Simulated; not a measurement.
# Band structures of AsP and SbAs

AsP and SbAs in single layers of one structure, both calculated with the PBE functional. They differ in one element alone, P and Sb, which stand in one column of the periodic table. Each panel has its zero at its own valence-band top.

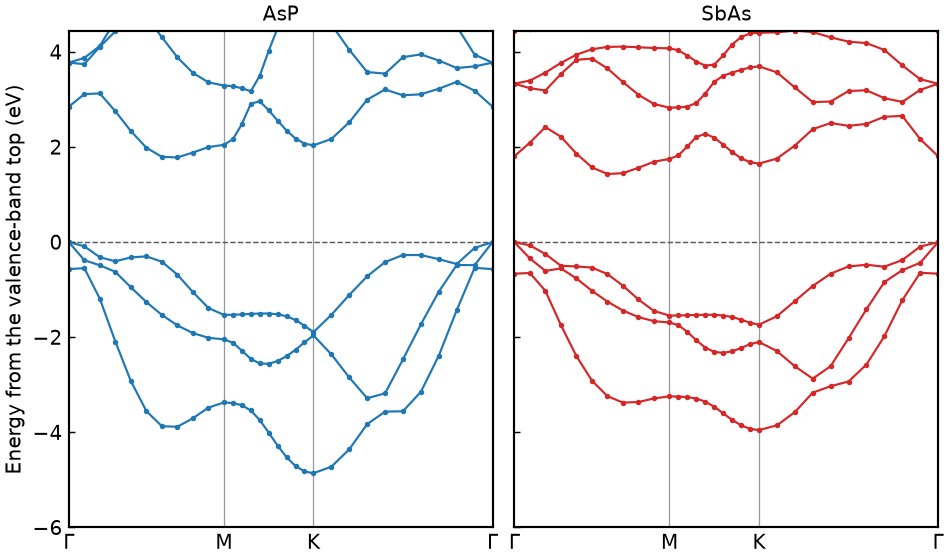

| compound | a (Å) | gap on the path (eV) | kind | valence top | conduction bottom |
| --- | --- | --- | --- | --- | --- |
| AsP | 3.42 | 1.78 | indirect | Γ | between M and Γ (about 30 % of the way from M) |
| SbAs | 3.83 | 1.43 | indirect | Γ | between M and Γ (about 40 % of the way from M) |

From AsP to SbAs the gap falls, from 1.78 to 1.43 eV. Both gaps are indirect on this path. Spin–orbit coupling is left out, which matters most for the heaviest of them.

What the underlying runs cost (SCF and bands, PBE, 2 atoms, k-mesh 6×6×1, cutoff 420 eV), on shared hosts:

| formula | hardware | wall time |
| --- | --- | --- |
| AsP | 4 threads of Arm Neoverse V1 | 2.2 s |
| SbAs | 1 × NVIDIA H100 80GB HBM3 (shared by up to 6 runs) with 2 threads of AMD EPYC 7R13 (Zen 3) | 4.1 s |
